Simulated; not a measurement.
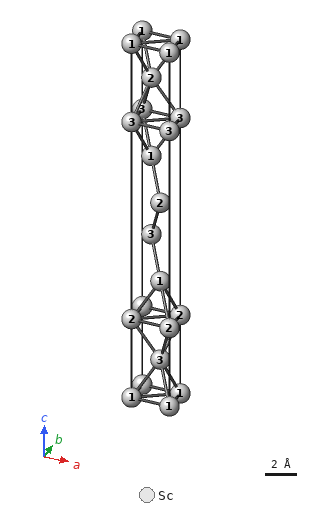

Starting structure of crystalline Sc (built on the samarium (9R)_166 type). A ball-and-stick model of the conventional cell (3 times the calculation's cell), seen slightly off an axis. Lengths and directions refer to the drawn axes.

Case: samarium (9R) type (R-3m, No. 166).

Theory: DFT r2SCAN, scalar-relativistic, plane waves, PAW.

Input file:
```yaml
crystal:
  lattice:
    - [1.6548155645, 0.9554082116, 7.8869488364]
    - [-1.6548155645, 0.9554082116, 7.8869488364]
    - [0.0, -1.9108164232, 7.8869488364]
  atoms:
    - { symbol: Sc, position: [0.0, 0.0, 0.0] }
    - { symbol: Sc, position: [0.2215492772, 0.2215492772, 0.2215492772] }
    - { symbol: Sc, position: [0.7784507228, 0.7784507228, 0.7784507228] }
basis:
  ecutwfc: 500
kpoints:
  mp_grid: { grid: [18, 18, 18] }
hamiltonian:
  xc: r2scan
scf:
  occupations: { method: gaussian, width: 0.1 }
output:
  forces: true
  stress: true
  eigenvalues: true
relax:
  adjacent_minimum: "off"
  f_tol: 0.01
  max_steps: 80
  cell: { stress_tol: 0.05 }
```

Where does the relaxation end?

Answer. The energy falls by 0.3 meV per atom in 2 accepted moves (3 points after the start). Largest force component: 0.028 eV/Å at the start, 0.0015 eV/Å at the end. The pressure goes from 0.06 to −0.01 GPa. The SCF was repeated once at an unchanged geometry on a basis and grid sized afresh for the cell, which shifted the energy by less than 0.05 meV per atom at most. The largest moves relative to the cell, 0.004 Å, are those of Sc2 and Sc3. Sc2 goes along −c. The drawn cell changes as follows: a = b 3.310 → 3.320 Å (+0.3 %), c 23.661 → 23.540 Å (−0.5 %); the volume changes by +0.1 %. Near-neighbour distances that change, for instance: Sc2–Sc3 3.224 → 3.210 Å, Sc1–Sc1 3.310 → 3.320 Å, Sc1–Sc2 3.263 → 3.259 Å. The space group stays R-3m (No. 166). The run took of the order of 2.7 core-minutes on a shared host.

Final geometry:

```
Sc
1.0
     1.65992    0.95835    7.84660
    -1.65992    0.95835    7.84660
     0.00000   -1.91671    7.84660
Sc
3
Direct
  0.00000 0.00000 0.00000
  0.22137 0.22137 0.22137
  0.77863 0.77863 0.77863
```
